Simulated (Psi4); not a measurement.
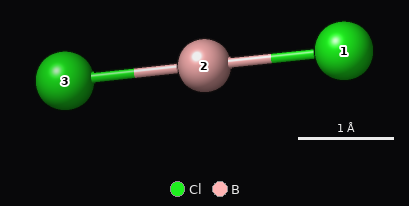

*The structure as given in the input (ball-and-stick view, seen at a tilt; atoms are numbered from 1 in the order of the input).*

# BCl$_{2}$ (charge +1): geometry relaxation

BCl$_{2}$, charge +1, SMILES Cl[B+]Cl, computed with TPSS/3-21G, RKS (Psi4 1.11).

The geometry comes from this level: GFN2-xTB.

Log
```
gradient() will perform analytic gradient computation.

   => Loading Basis Set <=

    Name: 3-21G
    Role: ORBITAL
    Keyword: BASIS

         ---------------------------------------------------------
                                   SCF
                              RKS Reference
                        1 Threads,   1525 MiB Core
         ---------------------------------------------------------

  ==> Geometry <==

    Molecular point group: c1
    Full point group: C1

    Geometry (in Angstrom), charge = 1, multiplicity = 1:

       Center              X                  Y                   Z               Mass
    ------------   -----------------  -----------------  -----------------  -----------------
         CL          -1.293086005593     0.801080777058    -0.617335925751    34.968852682000
         B            0.000462101662     0.001037496188     0.000366248844    11.009305360000
         CL           1.292940521314    -0.801407413806     0.617220618983    34.968852682000

  Running in c1 symmetry.

  Rotational constants: A = 929011.63664  B =      0.08944  C =      0.08944 [cm^-1]
  Rotational constants: A = 27851068205.81678  B =   2681.40181  C =   2681.40155 [MHz]
  Nuclear repulsion =  101.379405113361898

  Charge       = 1
  Multiplicity = 1
  Electrons    = 38
  Nalpha       = 19
  Nbeta        = 19

  ==> Algorithm <==

  SCF Algorithm Type is DF.
  DIIS enabled.
  MOM disabled.
  Fractional occupation disabled.
  Guess Type is SAD.
  Energy threshold   = 1.00e-08
  Density threshold  = 1.00e-08
  Integral threshold = 1.00e-12

  ==> Primary Basis <==

  Basis Set: 3-21G
    Blend: 3-21G
    Number of shells: 19
    Number of basis functions: 35
    Number of Cartesian functions: 35
    Spherical Harmonics?: false
    Max angular momentum: 1

  ==> DFT Potential <==

   => LibXC <=

    Version 7.1.2

   => Composite Functional: TPSS <=

    TPSS Meta-GGA XC Functional

    Deriv               =              1
    GGA                 =           TRUE
    Meta                =           TRUE

    Exchange Hybrid     =          FALSE
    MP2 Hybrid          =          FALSE

   => Exchange Functionals <=

    1.0000   XC_MGGA_X_TPSS

   => Correlation Functionals <=

    1.0000   XC_MGGA_C_TPSS

   => LibXC Density Thresholds  <==

    XC_MGGA_C_TPSS:  1.00E-15
    XC_MGGA_X_TPSS:  1.00E-15

   => Molecular Quadrature <=

    Radial Scheme          =       TREUTLER
    Pruning Scheme         =           NONE
    Nuclear Scheme         =       TREUTLER

    Blocking Scheme        =         OCTREE
    BS radius alpha        =              1
    Pruning alpha          =              1
    Radial Points          =             75
    Spherical Points       =            302
    Total Points           =          61586
    Total Blocks           =            534
    Max Points             =            254
    Max Functions          =             30
    Weights Tolerance      =       1.00E-15

   => Loading Basis Set <=

    Name: (3-21G AUX)
    Role: JKFIT
    Keyword: DF_BASIS_SCF

  ==> Integral Setup <==

  DFHelper Memory: AOs need 0.005 GiB; user supplied 0.998 GiB.
  SCF_SUBTYPE=INCORE selected. In-core MEM_DF algorithm will be used.
  Using in-core AOs.

  ==> MemDFJK: Density-Fitted J/K Matrices <==

    J tasked:                   Yes
    K tasked:                    No
    wK tasked:                   No
    Memory [MiB]:              1022
    Algorithm:                 Core
    Schwarz Cutoff:           1E-12
    Mask sparsity (%):       4.4082
    Fitting Condition:        1E-10

   => Auxiliary Basis Set <=

  Basis Set: (3-21G AUX)
    Blend: DEF2-UNIVERSAL-JKFIT
    Number of shells: 101
    Number of basis functions: 399
    Number of Cartesian functions: 399
    Spherical Harmonics?: false
    Max angular momentum: 4

  Cached 100.0% of DFT collocation blocks in 0.119 [GiB].

  Minimum eigenvalue in the overlap matrix is 4.7185663397E-03.
  Reciprocal condition number of the overlap matrix is 1.4319558459E-03.
    Using symmetric orthogonalization.

  ==> Pre-Iterations <==

  SCF Guess: Superposition of Atomic Densities via on-the-fly atomic UHF (no occupation information).

   -------------------------
    Irrep   Nso     Nmo
   -------------------------
     A         35      35
   -------------------------
    Total      35      35
   -------------------------

  ==> Iterations <==

                           Total Energy        Delta E     RMS |[F,P]|

   @DF-RKS iter SAD:  -940.85451084204885   -9.40855e+02   0.00000e+00
   @DF-RKS iter   1:  -940.40732084650688    4.47190e-01   3.83367e-03 ADIIS/DIIS
   @DF-RKS iter   2:  -940.36566932332948    4.16515e-02   8.42183e-03 ADIIS/DIIS
   @DF-RKS iter   3:  -940.41784947889084   -5.21802e-02   1.81787e-04 ADIIS/DIIS
   @DF-RKS iter   4:  -940.41786968038991   -2.02015e-05   5.64675e-05 DIIS
   @DF-RKS iter   5:  -940.41787252843983   -2.84805e-06   2.84387e-06 DIIS
   @DF-RKS iter   6:  -940.41787253451412   -6.07429e-09   2.69338e-07 DIIS
   @DF-RKS iter   7:  -940.41787253445546    5.86624e-11   3.70534e-07 DIIS
   @DF-RKS iter   8:  -940.41787253457619   -1.20735e-10   1.23468e-08 DIIS
   @DF-RKS iter   9:  -940.41787253457505    1.13687e-12   2.48494e-10 DIIS
  Energy and wave function converged.

  ==> Post-Iterations <==

   Electrons on quadrature grid:
      Ntotal   =   37.9999920398 ; deviation = -7.960e-06

    Orbital Energies [Eh]
    ---------------------

    Doubly Occupied:

       1A   -100.618809     2A   -100.618228     3A     -9.506688
       4A     -9.504366     5A     -7.291762     6A     -7.291426
       7A     -7.282133     8A     -7.282133     9A     -7.281986
      10A     -7.281986    11A     -6.996613    12A     -1.129106
      13A     -1.119206    14A     -0.744260    15A     -0.704041
      16A     -0.644931    17A     -0.644931    18A     -0.591219
      19A     -0.591219

    Virtual:

      20A     -0.352000    21A     -0.352000    22A     -0.291730
      23A     -0.006430    24A      0.099163    25A      0.144144
      26A      0.144144    27A      0.245255    28A      0.300220
      29A      0.319140    30A      0.319140    31A      0.379605
      32A      0.393315    33A      0.393315    34A      0.574358
      35A      0.757688

    Final Occupation by Irrep:
              A
    DOCC [    19 ]
    NA   [    19 ]
    NB   [    19 ]

  @DF-RKS Final Energy:  -940.41787253457505

   => Energetics <=

    Nuclear Repulsion Energy =            101.3794051133618979
    One-Electron Energy =               -1488.3952173900440812
    Two-Electron Energy =                 506.7478704403579286
    DFT Exchange-Correlation Energy =     -60.1499306982506852
    Empirical Dispersion Energy =           0.0000000000000000
    VV10 Nonlocal Energy =                  0.0000000000000000
    Total Energy =                       -940.4178725345750536

Computation Completed

Properties will be evaluated at   0.000000,   0.000000,   0.000000 [a0]

Properties computed using the SCF density matrix

 Multipole Moments:

 ------------------------------------------------------------------------------------
     Multipole            Electronic (a.u.)      Nuclear  (a.u.)        Total (a.u.)
 ------------------------------------------------------------------------------------

 L = 1.  Multiply by 2.5417464519 to convert [e a0] to [Debye]
 Dipole X            :          0.0006721           -0.0003075            0.0003646
 Dipole Y            :          0.0015449           -0.0006904            0.0008545
 Dipole Z            :          0.0005366           -0.0002437            0.0002929
 Magnitude           :                                                    0.0009741

 ------------------------------------------------------------------------------------

	total time  =          3 seconds =       0.05 minutes

         ------------------------------------------------------------
                                   SCF GRAD
         ------------------------------------------------------------

  ==> Geometry <==

    Molecular point group: c1
    Full point group: C1

    Geometry (in Angstrom), charge = 1, multiplicity = 1:

       Center              X                  Y                   Z               Mass
    ------------   -----------------  -----------------  -----------------  -----------------
         CL          -1.293086005593     0.801080777058    -0.617335925751    34.968852682000
         B            0.000462101662     0.001037496188     0.000366248844    11.009305360000
         CL           1.292940521314    -0.801407413806     0.617220618983    34.968852682000

  Nuclear repulsion =  101.379405113361898

  ==> Basis Set <==

  Basis Set: 3-21G
    Blend: 3-21G
    Number of shells: 19
    Number of basis functions: 35
    Number of Cartesian functions: 35
    Spherical Harmonics?: false
    Max angular momentum: 1

  ==> DFJKGrad: Density-Fitted SCF Gradients <==

    Gradient:                    1
    J tasked:                  Yes
    K tasked:                   No
    wK tasked:                  No
    Integrals threads:           1
    Memory [MiB]:             1144
    Schwarz Cutoff:          1E-12
    Fitting Condition:       1E-10

   => Auxiliary Basis Set <=

  Basis Set: (3-21G AUX)
    Blend: DEF2-UNIVERSAL-JKFIT
    Number of shells: 101
    Number of basis functions: 399
    Number of Cartesian functions: 399
    Spherical Harmonics?: false
    Max angular momentum: 4

  ==> DFT Potential <==

   => LibXC <=

    Version 7.1.2

   => Composite Functional: TPSS <=

    TPSS Meta-GGA XC Functional

    Deriv               =              1
    GGA                 =           TRUE
    Meta                =           TRUE

    Exchange Hybrid     =          FALSE
    MP2 Hybrid          =          FALSE

   => Exchange Functionals <=

    1.0000   XC_MGGA_X_TPSS

   => Correlation Functionals <=

    1.0000   XC_MGGA_C_TPSS

   => LibXC Density Thresholds  <==

    XC_MGGA_C_TPSS:  1.00E-15
    XC_MGGA_X_TPSS:  1.00E-15

   => Molecular Quadrature <=

    Radial Scheme          =       TREUTLER
    Pruning Scheme         =           NONE
    Nuclear Scheme         =       TREUTLER

    Blocking Scheme        =         OCTREE
    BS radius alpha        =              1
    Pruning alpha          =              1
    Radial Points          =             75
    Spherical Points       =            302
    Total Points           =          61586
    Total Blocks           =            534
    Max Points             =            254
    Max Functions          =             30
    Weights Tolerance      =       1.00E-15

  -Total Gradient:
     Atom            X                  Y                   Z
    ------   -----------------  -----------------  -----------------
       1        0.000092062081    -0.000129547473     0.000035975414
       2        0.000045312374     0.000117076309     0.000037599942
       3       -0.000137307883     0.000012569584    -0.000073528211

	total time  =          1 seconds =       0.02 minutes
```

Standard output
```
Step     Time          Energy          fmax
FIRE:    0 18:57:31   -25589.877311        3.032071
FIRE:    1 18:57:35   -25590.014313        1.582263
FIRE:    2 18:57:39   -25590.072237        0.222313
FIRE:    3 18:57:43   -25590.072475        0.202177
FIRE:    4 18:57:47   -25590.072873        0.163677
FIRE:    5 18:57:51   -25590.073304        0.113080
FIRE:    6 18:57:55   -25590.073631        0.055922
FIRE:    7 18:57:59   -25590.073753        0.017609
FIRE:    8 18:58:03   -25590.073753        0.017058
FIRE:    9 18:58:07   -25590.073754        0.015995
FIRE:   10 18:58:11   -25590.073754        0.014461
FIRE:   11 18:58:16   -25590.073754        0.012553
FIRE:   12 18:58:20   -25590.073754        0.010344
FIRE:   13 18:58:24   -25590.073754        0.008379
converged: True
Cl    -1.293192     0.800843    -0.617423
B      0.000356     0.000800     0.000279
Cl     1.292835    -0.801645     0.617133
```

Trajectory as extended XYZ (Å, eV, eV/Å), 14 frames, from step=0 to step=13
```
3
Properties=species:S:1:pos:R:3:forces:R:3 step=0 energy=-25589.87752
Cl   -1.2384    0.7665   -0.5913   -2.3719   1.4728  -1.1320
B     0.0007    0.0014    0.0006   -0.0174   0.0047  -0.0090
Cl    1.2376   -0.7678    0.5907    2.3893  -1.4776   1.1409
3
Properties=species:S:1:pos:R:3:forces:R:3 step=1 energy=-25590.01452
Cl   -1.2622    0.7812   -0.6026   -1.2446   0.7759  -0.5937
B     0.0005    0.0014    0.0004    0.0035  -0.0115   0.0006
Cl    1.2615   -0.7826    0.6021    1.2411  -0.7644   0.5930
3
Properties=species:S:1:pos:R:3:forces:R:3 step=2 energy=-25590.07245
Cl   -1.2984    0.8037   -0.6199    0.1662  -0.0970   0.0800
B     0.0004    0.0013    0.0003    0.0067  -0.0162   0.0019
Cl    1.2977   -0.8050    0.6194   -0.1729   0.1132  -0.0819
3
Properties=species:S:1:pos:R:3:forces:R:3 step=3 energy=-25590.07268
Cl   -1.2979    0.8034   -0.6197    0.1530  -0.0890   0.0737
B     0.0004    0.0012    0.0003    0.0040  -0.0143   0.0006
Cl    1.2973   -0.8048    0.6192   -0.1571   0.1032  -0.0744
3
Properties=species:S:1:pos:R:3:forces:R:3 step=4 energy=-25590.07308
Cl   -1.2971    0.8030   -0.6193    0.1274  -0.0733   0.0614
B     0.0004    0.0011    0.0004   -0.0005  -0.0109  -0.0015
Cl    1.2965   -0.8042    0.6188   -0.1269   0.0843  -0.0600
3
Properties=species:S:1:pos:R:3:forces:R:3 step=5 energy=-25590.07351
Cl   -1.2960    0.8023   -0.6188    0.0908  -0.0510   0.0439
B     0.0004    0.0010    0.0004   -0.0057  -0.0070  -0.0039
Cl    1.2954   -0.8035    0.6183   -0.0852   0.0580  -0.0401
3
Properties=species:S:1:pos:R:3:forces:R:3 step=6 energy=-25590.07384
Cl   -1.2947    0.8015   -0.6182    0.0456  -0.0235   0.0223
B     0.0004    0.0009    0.0003   -0.0095  -0.0036  -0.0056
Cl    1.2940   -0.8027    0.6177   -0.0360   0.0271  -0.0167
3
Properties=species:S:1:pos:R:3:forces:R:3 step=7 energy=-25590.07396
Cl   -1.2932    0.8006   -0.6175   -0.0057   0.0077  -0.0023
B     0.0004    0.0007    0.0003   -0.0092  -0.0025  -0.0053
Cl    1.2926   -0.8017    0.6170    0.0150  -0.0052   0.0076
3
Properties=species:S:1:pos:R:3:forces:R:3 step=8 energy=-25590.07396
Cl   -1.2932    0.8006   -0.6175   -0.0057   0.0076  -0.0023
B     0.0004    0.0007    0.0003   -0.0088  -0.0027  -0.0051
Cl    1.2926   -0.8017    0.6170    0.0146  -0.0049   0.0074
3
Properties=species:S:1:pos:R:3:forces:R:3 step=9 energy=-25590.07396
Cl   -1.2932    0.8006   -0.6175   -0.0057   0.0076  -0.0023
B     0.0004    0.0007    0.0003   -0.0080  -0.0032  -0.0047
Cl    1.2926   -0.8018    0.6170    0.0137  -0.0044   0.0070
3
Properties=species:S:1:pos:R:3:forces:R:3 step=10 energy=-25590.07396
Cl   -1.2932    0.8006   -0.6175   -0.0056   0.0075  -0.0022
B     0.0003    0.0007    0.0003   -0.0068  -0.0038  -0.0042
Cl    1.2926   -0.8018    0.6170    0.0124  -0.0037   0.0064
3
Properties=species:S:1:pos:R:3:forces:R:3 step=11 energy=-25590.07396
Cl   -1.2933    0.8006   -0.6175   -0.0054   0.0073  -0.0022
B     0.0003    0.0007    0.0002   -0.0054  -0.0045  -0.0034
Cl    1.2926   -0.8018    0.6170    0.0109  -0.0028   0.0056
3
Properties=species:S:1:pos:R:3:forces:R:3 step=12 energy=-25590.07396
Cl   -1.2933    0.8007   -0.6175   -0.0052   0.0070  -0.0020
B     0.0003    0.0007    0.0002   -0.0039  -0.0053  -0.0027
Cl    1.2927   -0.8018    0.6170    0.0090  -0.0018   0.0047
3
Properties=species:S:1:pos:R:3:forces:R:3 step=13 energy=-25590.07396
Cl   -1.2933    0.8007   -0.6175   -0.0047   0.0067  -0.0019
B     0.0002    0.0006    0.0002   -0.0023  -0.0060  -0.0019
Cl    1.2927   -0.8018    0.6171    0.0071  -0.0006   0.0038
```

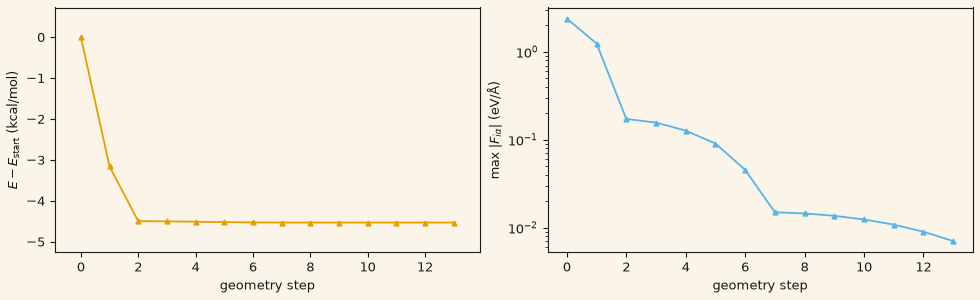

*Progress of the relaxation, step by step (steps are counted from 0).*

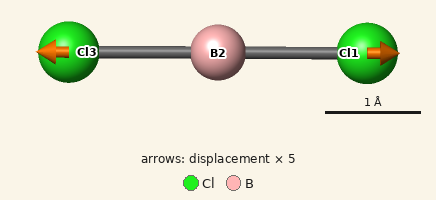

*The starting structure with the displacements as orange arrows, magnified 5 times (ball-and-stick view, seen on its broad side). The two geometries are laid on each other by the best rigid fit.*

The largest moves after the best rigid fit, 0.070 Å, are those of Cl1 and Cl3. Largest moves by element: Cl 0.070 Å, B 0.001 Å. Among the contacts that change: B2–Cl3 1.572 → 1.642 Å. The energy falls by 4.53 kcal/mol in 13 geometry steps. Largest force component: 2.4 eV/Å at the start, 0.0071 eV/Å at the end. (Atoms are counted from 1 in the order of the input.)

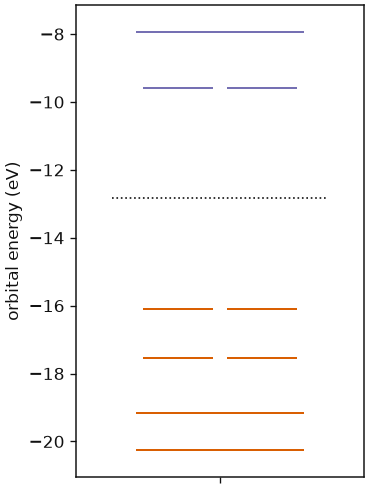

*Orbital energies near the frontier; the dotted line parts filled from empty levels, and levels within 0.02 eV of each other stand side by side.*

Highest filled −16.09 eV, lowest empty −9.58 eV, 6.51 eV apart.

This output came from the following input.

Input file (run_ase.py)
```python
import numpy as np
from ase.calculators.psi4 import Psi4
from ase.io import read
from ase.optimize import FIRE

a = read('bcl2.xyz')
calc = Psi4(atoms=a, method='tpss', basis='3-21G', memory='1600MB', num_threads=1, charge=1, multiplicity=1, label='calc')
a.calc = calc

opt = FIRE(a)
done = opt.run(fmax=0.01, steps=40)
print('converged:', done)
for s, p in zip(a.symbols, a.positions):
    print(f'{s:2s} {p[0]:12.6f} {p[1]:12.6f} {p[2]:12.6f}')
```

File bcl2.xyz
```
3
BCl2
Cl    -1.238380     0.766480    -0.591300
B      0.000740     0.001360     0.000550
Cl     1.237640    -0.767840     0.590740
```

Launched with:
```bash
python run_ase.py
```

Results in brief

| quantity | value |
| --- | --- |
| outcome | converged |
| total energy | −940.417873 hartree |
| basis functions | 35 |
| HOMO | −16.09 eV |
| LUMO | −9.58 eV |
| hardware | 1 thread of Intel Xeon @ 2.50GHz (Skylake/Cascade Lake), 16 GiB of memory available, shared host |
| wall time | 59 s |
| peak memory | 0.45 GiB |
